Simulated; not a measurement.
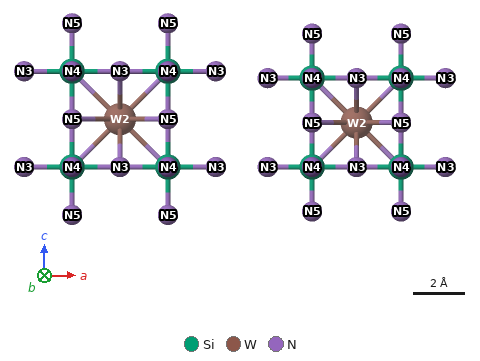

Two geometries of crystalline SiWN3 (a generated structure, set up in Pm-3m) (coarse preliminary run), drawn at one scale. One is the start of a relaxation, the other its converged end. The picture is a ball-and-stick view of the cell of the calculation, seen along the b axis.

Level of theory: DFT PBE, scalar-relativistic, plane waves, PAW. Settings: plane-wave cutoff 420 eV; k-point mesh 4 × 4 × 4; occupations gaussian; smearing width 0.1 eV; collinear spin; cell and atoms relaxed; force threshold 0.04 eV/Å; at most 70 steps.

**Which one is relaxed?**

The right one is the relaxed one. The atoms keep their places relative to the cell (all moves are under 0.005 Å). The drawn cell changes as follows: a = b = c 3.827 → 3.552 Å (−7.2 %); the volume changes by −20.0 %. Some distances before and after: N–W 2.706 → 2.512 Å, N–Si 1.913 → 1.776 Å. The space group stays Pm-3m (No. 221). The energy falls by 1.635 eV per cell of the calculation in 5 accepted moves (7 points after the start). All forces vanish by symmetry, so only the cell relaxes. The pressure goes from −37.33 to 0.01 GPa. At 2 points the geometry stayed and the basis and grid were re-selected for the new cell (energy shift of 13.9 meV per cell of the calculation at most each time). The run may lie on a higher electronic state than the lowest, so the end point isn't shown to be the ground-state structure.

Limits of the set-up: the k-point mesh is coarse for a cell with partly filled bands.

The PBE cell relaxation behind this (5 atoms in its input) took 66 s of wall time on one thread of Intel Xeon at 2.5 GHz (Skylake/Cascade Lake), with a peak memory of 0.39 GiB. The command was `dft run input.yaml --threads 1 --pin off --max-ram 2560MiB --backend cpu --events-out ev --progress --plain --runs-dir out`. The host was shared, and the program was a development build.
